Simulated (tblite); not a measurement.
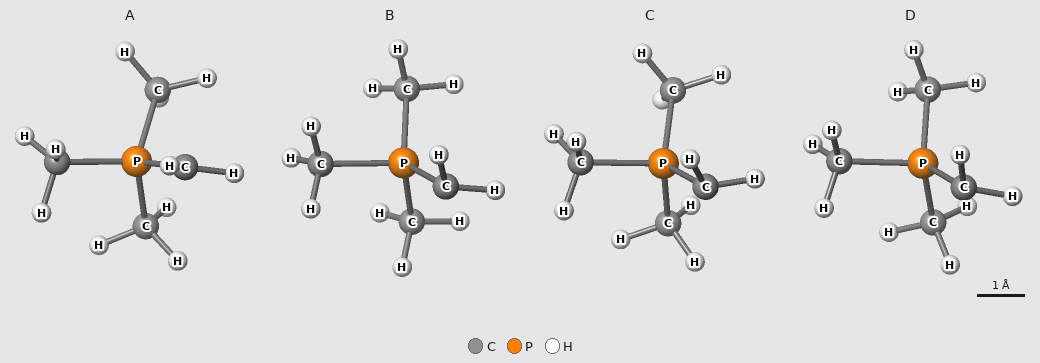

4 geometries from one relaxation of C4H11P, in shuffled order. The picture is a ball-and-stick view, seen from a free direction.

The calculation used GFN2-xTB geometry optimisation, gas phase in tblite 0.8.0. 

> Order the frames from highest to lowest energy.

A, C, D, B. They are steps 0, 22, 56, 110, at +22.4 kcal/mol, +4.45 kcal/mol, +0.79 kcal/mol relative to the last. The energy falls by 22.4 kcal/mol in 110 geometry steps. The largest move after the best rigid fit is that of an H atom, 1.04 Å. Largest moves by element: H 1.04 Å, C 0.47 Å, P 0.19 Å. Near-neighbour distances that change, for instance: C–P 1.628 → 1.703 Å, C–P 1.820 → 1.886 Å, C–H 1.134 → 1.088 Å, C–P 1.799 → 1.824 Å. Among the angles between lasting bonds that change: C–P–C 106.0° → 131.3°, C–P–C 113.6° → 100.3°, P–C–H 122.4° → 111.0°. Groups turn about C–P by about 50°, C–P by about 40°. Cost: 0.43 s on 1 thread of Arm Neoverse V2, on a shared host.
